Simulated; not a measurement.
# Rb on Al(110): change of the work function

Aim: the work function of Al(110) at several coverages of Rb (longbridge site), and the dipole that each adsorbate carries.

Calculated with an electronic-structure code; plane-wave DFT, RPBE, built-in PAW, in the first sound run; inputs show where later runs differ.

### Step 1. The starting structure

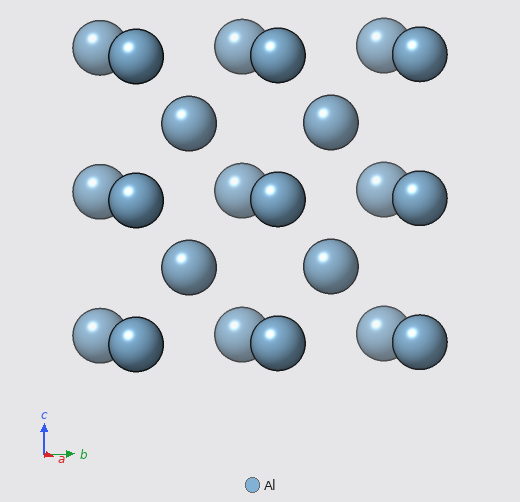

Start, viewed from the side, with the c axis up; aluminium light blue. 1×2×1 cells are drawn. Some periodic images of atoms are drawn too.

The cell holds 5 atoms: 5 Al. Its edges and angles: a = 4.050 Å, b = 2.864 Å, c = 23.728 Å, α = 90.0°, β = 90.0°, γ = 90.0°. Vacuum lies along c.

### Step 2. The clean slab

The bare slab comes first, as the zero from which every change is counted. The two lowest layers are held at bulk places and the upper ones relax. The dipole correction removes the false field that a one-sided slab makes across the periodic vacuum, so each face gets a flat vacuum level of its own.

Input file input.yaml:

```yaml
crystal:
  lattice:
    - [4.05, 0.0, 0.0]
    - [0.0, 2.8637824638, 0.0]
    - [0.0, 0.0, 23.7275649276]
  atoms:
    - { symbol: Al, position: [0.0, 0.0, 0.3793056737] }
    - { symbol: Al, position: [0.5, 0.5, 0.4396528368] }
    - { symbol: Al, position: [0.0, 0.0, 0.5] }
    - { symbol: Al, position: [0.5, 0.5, 0.5603471632] }
    - { symbol: Al, position: [0.0, 0.0, 0.6206943263] }
kpoints:
  mp_grid: { grid: [8, 10, 1] }
hamiltonian:
  xc: rpbe
scf:
  occupations: { method: fermi_dirac, width: 0.1 }
  convergence: { dr2_threshold: 1.0e-08 }
efield:
  axis: 3
  dipole_correction: true
  ramp_position: 0.97
  ramp_width: 0.06
relax:
  f_tol: 0.02
  max_steps: 60
  constraints: [{ sites: [0, 1] }]
output:
  write_potential: true
  write_density: true
  volumetric_format: npy
```

Launch:

```sh
$ dft run input.yaml --threads 4 --pin off --max-ram 6144MiB --backend cpu --events-out ev --progress --plain --runs-dir out
```

Numbers of over 12 decimals in the logs are rounded to 6 here.

Output:

```text
Engine: dft, aarch64-unknown-linux-gnu
Pseudopotentials: kind: paw
Pseudopotential: Al, paw, valence charge 3, recommended cutoff 420 eV (normal), Al.paw
Functional definition: RPBE
  parameter kappa = 0.804
  parameter beta = 0.066725
  exchange = rpbe_x(kappa = kappa, mu = beta*pi^2/3)
  correlation = pbe_c(beta = beta)
Crystal: 5 atoms, lattice volume = 275.200 Å³
Basis set: ecut = 420 eV, 5383 PW (Γ), exchange–correlation on 60×40×320 points (8 copies of the dense FFT grid, shifted against one another)
Bands: 13, of which v1, the nominal top of the filled ones, is band 8 counted from 1 (7 counted from 0)
Symmetry: 4 space group operations
k-points: 30 of 80
Non-local potential: Al, projectors of the file, l = 0: 2, l = 1: 2, l = 2: 1
PAW form: soft (Blöchl's): semilocal exchange-correlation on the pseudo side does not see the compensation charge
PAW frozen core: Al, regenerated for the run's functional, and the local potential with it (the file was generated under x = pbe(κ = 0.804, μ = 0.219515), c = pbe(β = 0.066725))
PAW one-centre angular grid: Al, 110 points (default); XC on 64 Gauss nodes
Initial density: superposition of atomic densities (neutral atoms: chi_scale 0, normalization atom), corrected by the library's trained network
Initial wavefunctions: pseudopotential atomic-orbital guess
Functional: x = rpbe, c = pbe(β = 0.066725)
SCF iter   1: F=—  HF=-2700.957090 eV  |F-HF|=—  |Δ(HF+E_count)|=         —  Δρ=1.46e-3  dr2=9.83e-3  ethr=1.77e-3  p=0.000 e·Å  D=8.51e-15 V/Å  ΔV_dip=-0.00 eV  dr2_dipole=3.44e-9  V_vac-E_F(+/−)=3.82/3.82 eV  ⟨swp⟩=8.7  Hψ=3209  notcnv=0
efield: sawtooth ramp at fractional position 0.9700 (set: `efield.ramp_position`, or a place that a band, a saddle search or an elastic batch's reference lends), width 0.0600; the density the first Hamiltonian is built on has a dipole p = 0.000 e·Å; the dipole correction subtracts the counter field D = 8.51e-15 V/Å, which shifts the + side's vacuum level by -0.00 eV against the − side's; the planar-averaged density in the ramp window peaks in size at 5.3e-6 e/Å³
preconditioner: auto → LDOS  [metal: Δε(μ)=0.044 eV  Ē_g=6.215 eV  σ=0.100 eV  W_gap=0.11  n_scr=22 (ndim 8)  ℏωp=8.7 eV  f_vac=0.557  D(μ)=2.49/eV (n_scr^D=8)  β→1.0]
SCF iter   2: F=—  HF=-2700.954966 eV  |F-HF|=—  |Δ(HF+E_count)|=   2.12e-3  Δρ=3.21e-4  dr2=4.90e-4  ethr=6.56e-5  p=0.000 e·Å  D=6.61e-6 V/Å  ΔV_dip=-0.00 eV  dr2_dipole=2.79e-9  V_vac-E_F(+/−)=3.91/3.91 eV  ⟨swp⟩=2.6  Hψ=949  notcnv=0
SCF iter   3: F=—  HF=-2700.955199 eV  |F-HF|=—  |Δ(HF+E_count)|=   2.32e-4  Δρ=9.42e-5  dr2=4.61e-5  ethr=3.27e-6  p=0.000 e·Å  D=2.29e-6 V/Å  ΔV_dip=-0.00 eV  dr2_dipole=2.27e-11  V_vac-E_F(+/−)=3.91/3.91 eV  ⟨swp⟩=2.3  Hψ=657  notcnv=0
SCF iter   4: F=—  HF=-2700.955313 eV  |F-HF|=—  |Δ(HF+E_count)|=   1.14e-4  Δρ=2.31e-5  dr2=2.22e-6  ethr=3.08e-7  p=0.000 e·Å  D=4.88e-9 V/Å  ΔV_dip=-0.00 eV  dr2_dipole=6.21e-11  V_vac-E_F(+/−)=3.91/3.91 eV  ⟨swp⟩=2.7  Hψ=661  notcnv=0
SCF iter   5: F=—  HF=-2700.955323 eV  |F-HF|=—  |Δ(HF+E_count)|=   1.00e-5  Δρ=6.19e-6  dr2=1.53e-7  ethr=1.48e-8  p=0.000 e·Å  D=3.43e-7 V/Å  ΔV_dip=-0.00 eV  dr2_dipole=1.02e-12  V_vac-E_F(+/−)=3.91/3.91 eV  ⟨swp⟩=2.5  Hψ=648  notcnv=0
SCF iter   6: F=-2700.955323 eV  HF=-2700.955323 eV  |F-HF|=2.32e-8  |Δ(HF+E_count)|=   3.17e-7  Δρ=1.14e-6  dr2=7.27e-9  ethr=6.67e-11  p=-0.000 e·Å  D=-8.99e-8 V/Å  ΔV_dip=0.00 eV  dr2_dipole=1.36e-12  V_vac-E_F(+/−)=3.91/3.91 eV  ⟨swp⟩=8.0  Hψ=2854  notcnv=0
SCF 1 converged in 6 iterations: F = -2700.955323 eV  dr2 = 7.27e-9
  greatest PAW one-centre occupation: 0.477 electrons in one spin orbital (limit 2), on the Al atom at site 0 (counted from 0), in its partial waves of l = 0
relax step   1: F+E_penalty+E_count = -2700.95532324 eV  Δ(F+E_penalty+E_count) = +0.000e0 eV  max|allowed force component| = 1.843e-1 eV/Å  Δτ_max = 0.0000 Å  (6 SCF iters, accepted)
Initial density: handed on by an earlier stage of this run
Initial wavefunctions: those handed on with the density
iter 1 solved again at ethr=6.83e-5 eV; its pass at ethr=3.10e-3 eV (dr2=1.03e-2 eV) is discarded
SCF iter   1: F=—  HF=-2700.963167 eV  |F-HF|=—  |Δ(HF+E_count)|=         —  Δρ=7.18e-4  dr2=1.12e-2  ethr=6.83e-5  p=-0.000 e·Å  D=-9.22e-8 V/Å  ΔV_dip=0.00 eV  dr2_dipole=2.02e-3  V_vac-E_F(+/−)=3.92/3.92 eV  ⟨swp⟩=1.1  Hψ=1815  notcnv=0
efield: sawtooth ramp at fractional position 0.9700 (set: `efield.ramp_position`, or a place that a band, a saddle search or an elastic batch's reference lends), width 0.0600; the density the first Hamiltonian is built on has a dipole p = -0.000 e·Å; the dipole correction subtracts the counter field D = -9.22e-8 V/Å, which shifts the + side's vacuum level by +0.00 eV against the − side's; the planar-averaged density in the ramp window peaks in size at 7.8e-8 e/Å³
preconditioner: auto → LDOS  [metal: Δε(μ)=0.002 eV  Ē_g=6.221 eV  σ=0.100 eV  W_gap=0.01  n_scr=22 (ndim 8)  ℏωp=8.7 eV  f_vac=0.558  D(μ)=2.43/eV (n_scr^D=8)  β→1.0]
SCF iter   2: F=—  HF=-2700.961718 eV  |F-HF|=—  |Δ(HF+E_count)|=   1.45e-3  Δρ=3.15e-4  dr2=5.63e-4  ethr=6.83e-5  p=0.000 e·Å  D=1.08e-4 V/Å  ΔV_dip=-0.00 eV  dr2_dipole=5.48e-5  V_vac-E_F(+/−)=3.91/3.92 eV  ⟨swp⟩=2.7  Hψ=616  notcnv=0
SCF iter   3: F=—  HF=-2700.961774 eV  |F-HF|=—  |Δ(HF+E_count)|=   5.58e-5  Δρ=8.42e-5  dr2=9.00e-5  ethr=3.76e-6  p=-0.001 e·Å  D=-4.23e-4 V/Å  ΔV_dip=0.01 eV  dr2_dipole=1.80e-7  V_vac-E_F(+/−)=3.92/3.91 eV  ⟨swp⟩=2.2  Hψ=673  notcnv=0
SCF iter   4: F=—  HF=-2700.961887 eV  |F-HF|=—  |Δ(HF+E_count)|=   1.13e-4  Δρ=3.42e-5  dr2=1.54e-5  ethr=6.00e-7  p=-0.000 e·Å  D=-2.12e-4 V/Å  ΔV_dip=0.01 eV  dr2_dipole=3.64e-7  V_vac-E_F(+/−)=3.92/3.91 eV  ⟨swp⟩=2.4  Hψ=610  notcnv=0
SCF iter   5: F=—  HF=-2700.961889 eV  |F-HF|=—  |Δ(HF+E_count)|=   2.01e-6  Δρ=8.44e-6  dr2=1.04e-6  ethr=1.02e-7  p=-0.000 e·Å  D=-1.42e-4 V/Å  ΔV_dip=0.00 eV  dr2_dipole=9.47e-9  V_vac-E_F(+/−)=3.92/3.91 eV  ⟨swp⟩=2.1  Hψ=559  notcnv=0
SCF iter   6: F=—  HF=-2700.961895 eV  |F-HF|=—  |Δ(HF+E_count)|=   6.56e-6  Δρ=1.13e-6  dr2=1.37e-8  ethr=6.94e-9  p=-0.000 e·Å  D=-9.92e-5 V/Å  ΔV_dip=0.00 eV  dr2_dipole=5.04e-11  V_vac-E_F(+/−)=3.92/3.91 eV  ⟨swp⟩=2.4  Hψ=623  notcnv=0
SCF iter   7: F=-2700.961895 eV  HF=-2700.961895 eV  |F-HF|=2.15e-9  |Δ(HF+E_count)|=   2.48e-8  Δρ=2.60e-7  dr2=7.56e-10  ethr=6.67e-11  p=-0.000 e·Å  D=-9.10e-5 V/Å  ΔV_dip=0.00 eV  dr2_dipole=8.11e-12  V_vac-E_F(+/−)=3.92/3.91 eV  ⟨swp⟩=9.2  Hψ=2512  notcnv=0
SCF 2 converged in 7 iterations: F = -2700.961895 eV  dr2 = 7.56e-10
  greatest PAW one-centre occupation: 0.478 electrons in one spin orbital (limit 2), on the Al atom at site 0 (counted from 0), in its partial waves of l = 0
relax step   2: F+E_penalty+E_count = -2700.96189528 eV  Δ(F+E_penalty+E_count) = -6.572e-3 eV  max|allowed force component| = 3.092e-2 eV/Å  Δτ_max = 0.0389 Å  (7 SCF iters, accepted)
SCF iter   1: F=—  HF=-2700.961909 eV  |F-HF|=—  |Δ(HF+E_count)|=         —  Δρ=1.38e-4  dr2=3.49e-4  ethr=4.22e-5  p=-0.000 e·Å  D=-9.10e-5 V/Å  ΔV_dip=0.00 eV  dr2_dipole=8.08e-5  V_vac-E_F(+/−)=3.92/3.92 eV  ⟨swp⟩=2.1  Hψ=1244  notcnv=0
efield: sawtooth ramp at fractional position 0.9700 (set: `efield.ramp_position`, or a place that a band, a saddle search or an elastic batch's reference lends), width 0.0600; the density the first Hamiltonian is built on has a dipole p = -0.000 e·Å; the dipole correction subtracts the counter field D = -9.10e-5 V/Å, which shifts the + side's vacuum level by +0.00 eV against the − side's; the planar-averaged density in the ramp window peaks in size at 5.6e-8 e/Å³
preconditioner: auto → LDOS  [metal: Δε(μ)=0.002 eV  Ē_g=6.224 eV  σ=0.100 eV  W_gap=0.00  n_scr=22 (ndim 8)  ℏωp=8.7 eV  f_vac=0.559  D(μ)=2.43/eV (n_scr^D=8)  β→1.0]
SCF iter   2: F=—  HF=-2700.961873 eV  |F-HF|=—  |Δ(HF+E_count)|=   3.64e-5  Δρ=3.93e-5  dr2=1.04e-5  ethr=2.32e-6  p=-0.000 e·Å  D=-1.39e-5 V/Å  ΔV_dip=0.00 eV  dr2_dipole=1.80e-6  V_vac-E_F(+/−)=3.92/3.92 eV  ⟨swp⟩=2.3  Hψ=811  notcnv=0
SCF iter   3: F=—  HF=-2700.962008 eV  |F-HF|=—  |Δ(HF+E_count)|=   1.35e-4  Δρ=1.20e-5  dr2=1.66e-6  ethr=6.95e-8  p=-0.000 e·Å  D=-4.09e-6 V/Å  ΔV_dip=0.00 eV  dr2_dipole=2.14e-8  V_vac-E_F(+/−)=3.92/3.92 eV  ⟨swp⟩=2.5  Hψ=689  notcnv=0
SCF iter   4: F=—  HF=-2700.962016 eV  |F-HF|=—  |Δ(HF+E_count)|=   8.64e-6  Δρ=1.97e-6  dr2=2.26e-8  ethr=1.10e-8  p=-0.000 e·Å  D=-2.53e-5 V/Å  ΔV_dip=0.00 eV  dr2_dipole=9.07e-10  V_vac-E_F(+/−)=3.92/3.92 eV  ⟨swp⟩=2.5  Hψ=625  notcnv=0
SCF iter   5: F=-2700.962016 eV  HF=-2700.962016 eV  |F-HF|=9.34e-9  |Δ(HF+E_count)|=   3.71e-8  Δρ=6.30e-7  dr2=2.68e-9  ethr=6.67e-11  p=-0.000 e·Å  D=-2.60e-5 V/Å  ΔV_dip=0.00 eV  dr2_dipole=6.48e-10  V_vac-E_F(+/−)=3.92/3.92 eV  ⟨swp⟩=9.4  Hψ=2570  notcnv=0
SCF 3 converged in 5 iterations: F = -2700.962016 eV  dr2 = 2.68e-9
relax step   3: F+E_penalty+E_count = -2700.96201622 eV  Δ(F+E_penalty+E_count) = -1.209e-4 eV  max|allowed force component| = 8.417e-3 eV/Å  Δτ_max = 0.0096 Å  (5 SCF iters, accepted)
NSCF: frozen V_eff on 30 k-points
the band table was solved once a step of the walk had ended and its energy, with any forces and stress, was formed, with the checks that follow a solve (3704 applications of the Hamiltonian). They found nothing against the state; the energy, forces and stress were not computed again (output.eigenvalues in the input reference)
WARN: The output density's exchange-correlation potential varies sharply where the density is thin. Do not read a vacuum level from v_tot or v_xc, or from such a field of the output density. On a cell that repeats whose density bears no net charge and no dipole along the vacuum's axis use v_es (v_loc + v_h of the components); under efield.dipole_correction with no amplitude use v_es + v_field, which holds any externa [...]
SCF converged after 5 iterations
Free energy (F): -2700.962016 eV
Harris-Foulkes:  -2700.962016 eV  (|F-HF|=9.34e-9)
Internal energy: -2700.885023 eV  (E = F + TS)
E sigma→0 (E₀):  -2700.923520 eV
Entropy (-TS):   -0.076993 eV (-15.399 meV/atom)
Fermi energy:    -0.236718 eV
Dipole field:    D = -0.000055 V/Å  (p = -0.000084 e·Å, saw-weighted, corrected)
Work function:   Φ+ = 3.9172 eV   Φ− = 3.9159 eV
Levels:          The Fermi level and band energies are counted from a zero that moves with the ramp; work functions are not
--- Per-component energies (eV) ---
  E_band       = -65.547499
  E_kinetic    = 106.538594
  E_local      = -3292.109506  (includes V_loc(G=0)·N_el)
  E_nonlocal   = 50.641539
  E_hartree    = 1612.367067
  E_xc         = -195.043850
  E_vxc        = -138.456896  (∫ρ·V_xc dr)
  E_paw        = -2350.154109  (= ΣΔE_a)
  E_vpaw       = -16.895215  (= ΣTr[D̂ρ^β])
  E_aug_tail   = -0.000007  (compensation charges beyond the density's cutoff)
  E_efield     = 0.000000  (sawtooth field / dipole correction)
  E_vefield    = -0.000003  (∫n·V_field dr)
  E_ewald      = 1366.961557
  E_core_change = -0.086307  (= ΣΔE_core)
  E_smearing   = -0.076993  (= −TS)
  E_closure    = 0.000000  (closes the sum)
  Σ components = -2700.962016   (vs F -2700.962016, Δ=0.00e0)
--- Forces (eV/Å), atoms counted from 1 ---
  atom   1  Al     0.00000000     0.00000000     0.13123474
  atom   2  Al     0.00000000     0.00000000    -0.13768197
  atom   3  Al     0.00000000     0.00000000     0.00841669
  atom   4  Al     0.00000000     0.00000000    -0.00143176
  atom   5  Al     0.00000000     0.00000000    -0.00052159
  max |Σ_I F_I| component: 1.61e-5 eV/Å
--- Band table (eV; the first three rows and the last of 30) ---
  k-point 0: bands = [... 4 lower, -2.6941, -1.2905, -1.1177, -1.0294, 0.4635, 1.4375, 1.7248, 3.0338, ... 1 higher]
  k-point 1: bands = [... 4 lower, -2.5288, -1.1273, -0.9524, -0.8643, 0.6280, 1.6030, 1.8690, 2.9710, ... 1 higher]
  k-point 2: bands = [... 4 lower, -2.0325, -0.7721, -0.4566, -0.3875, 0.5969, 1.0438, 1.8243, 2.0994, ... 1 higher]
  k-point 29: bands = [... 4 lower, -2.9270, -2.8921, -2.7603, -1.6043, -1.0473, 0.0981, 0.4244, 0.5642, ... 1 higher]
--- Relaxed structure (3 steps of the walk, 3 accepted, 0 SCFs on fresh bases) ---
  F+E_penalty+E_count = -2700.96201622 eV   max|allowed force component| = 8.417e-3 eV/Å
  atoms:
    - { symbol: Al, position: [0.0, 0.0, 0.3793056737] }
    - { symbol: Al, position: [0.5, 0.5, 0.4396528368] }
    - { symbol: Al, position: [0.0, 0.0, 0.499649] }
    - { symbol: Al, position: [0.5, 0.5, 0.561920] }
    - { symbol: Al, position: [0.0, 0.0, 0.618815] }
```

The job ended after 18 s (4 threads of Arm Neoverse N1, shared host; peak memory 0.48 GiB).

Relaxation path:

```
step  energy less that of the first step (eV)  largest force component (eV/Å)
   1                                   0.0000                          0.1843
   2                                  -0.0066                          0.0309
   3                                  -0.0067                          0.0084
```

Forces are held to the 4 operations that the run works with; a distortion that breaks them can't arise in this run.

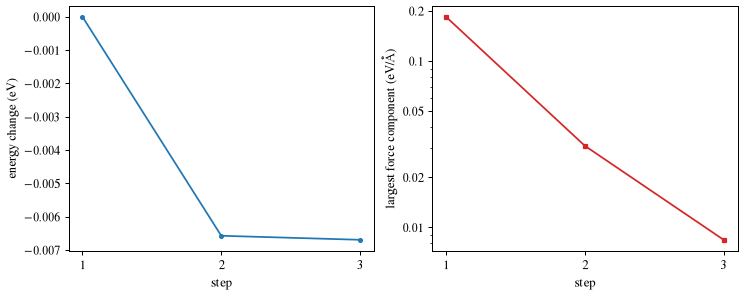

Energy and largest force along the relaxation.

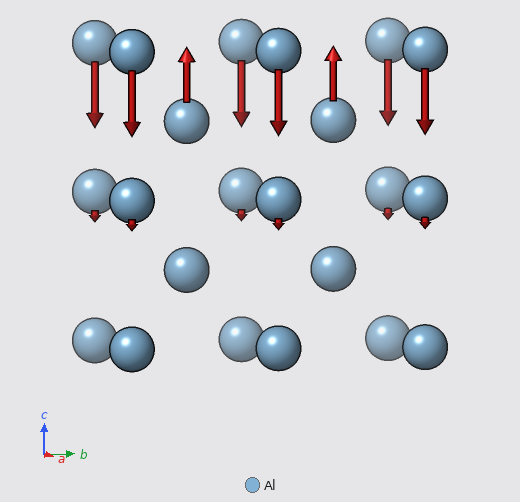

Displacements in the relaxation, exaggerated; the longest in the cell stands for 0.04 Å. 1×2×1 cells are drawn. Some periodic images of atoms are drawn too.

The atoms that moved most (Å):

```
atom     dx     dy      dz  length
 Al5  0.000  0.000  -0.045   0.045
 Al4  0.000  0.000   0.037   0.037
 Al3  0.000  0.000  -0.008   0.008
```

This step gave:

```yaml
energy_at_zero_smearing: -2700.9235 eV
work_function_upper_face: 3.917 eV
dipole_along_the_normal: -8.40e-5 e·Å
```

Running mean over 1.432 Å of the planar mean; the ramp of the sawtooth is left out. Table of electron's electrostatic potential energy less the Fermi level by z:

```
z (Å)  electron's electrostatic potential energy less the Fermi level (eV)
    3                                                                 3.92
    4                                                                 3.92
    5                                                                 3.91
    6                                                                 3.88
    7                                                                 3.51
    8                                                                0.596
    9                                                                -3.69
   10                                                                -4.70
   11                                                                -4.79
   12                                                                -4.65
   13                                                                -4.67
   14                                                                -4.95
   15                                                                -2.64
   16                                                                 1.98
   17                                                                 3.72
   18                                                                 3.90
   19                                                                 3.92
   20                                                                 3.92
```

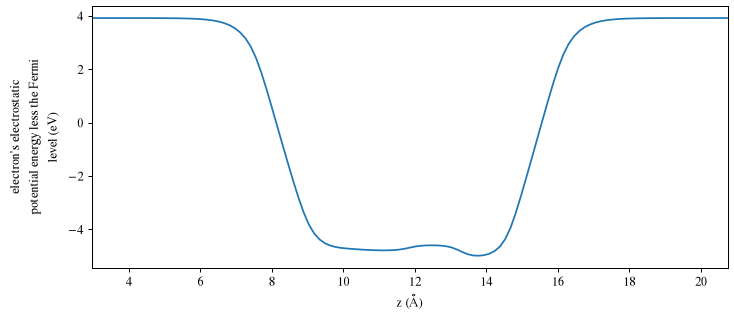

Electron's electrostatic potential energy less the Fermi level against z.

The relaxation took 3 steps and lowered the energy by 0.0067 eV; the largest force on the free atoms ends at 0.0084 eV/Å.

The work function of the upper face is 3.92 eV.

(Part 1 of 5 ends here.)

[Logs are printed without paths, hosts, clocks, repeated set-up lines and the standing remarks that a program may print on its own settings, such as how far it seeks lower states.]

[Hosts, paths, dates, database ids (printed as entryN), source tags and the programs' standing remarks are cut or masked in the printed files.]

[Maps of the electrostatic potential energy from the program leave out the sawtooth potential of an applied field or a dipole correction, so their vacuum need not be flat; planar profiles and work functions include it.]
